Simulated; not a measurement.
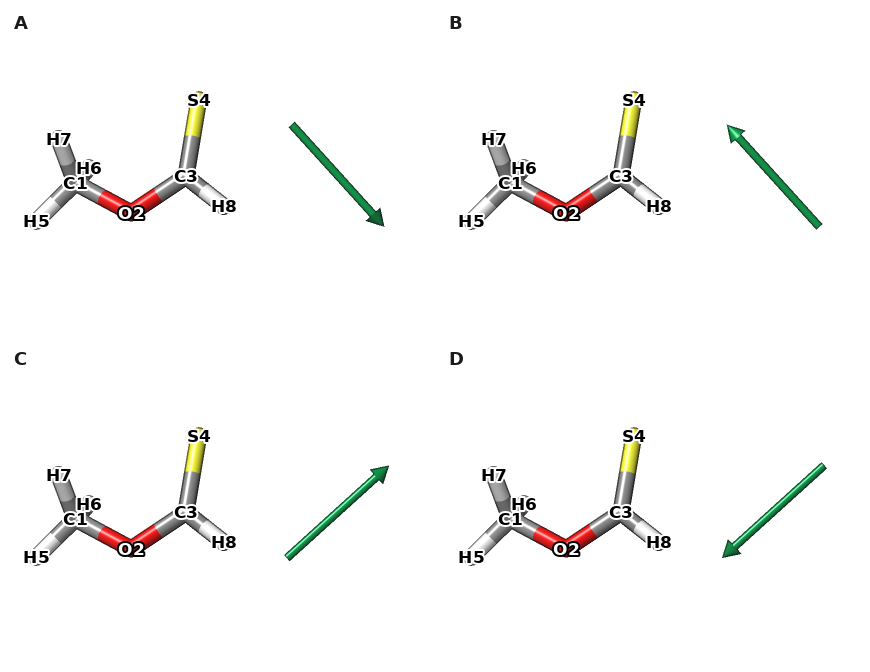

The same molecule four times, each with an arrow. The computed structure is the end point of a PBE0-D4/def2-TZVP optimisation. No frequency run is at hand to confirm it as a minimum. Properties computed with RKS PBE0-D4/def2-TZVP.

> Which arrow points along the dipole moment, from the negative to the positive end?

D. The dipole moment is 2.23 D; it points from the side of S4 to the side of H5 (the outermost atoms at the two ends).

Time and hardware: a run of the PBE0-D4/def2-TZVP relaxation behind this (8 atoms in its input) needed 26 s on 2 threads of Arm Neoverse V2. The host was shared with other jobs. The program was a development build.
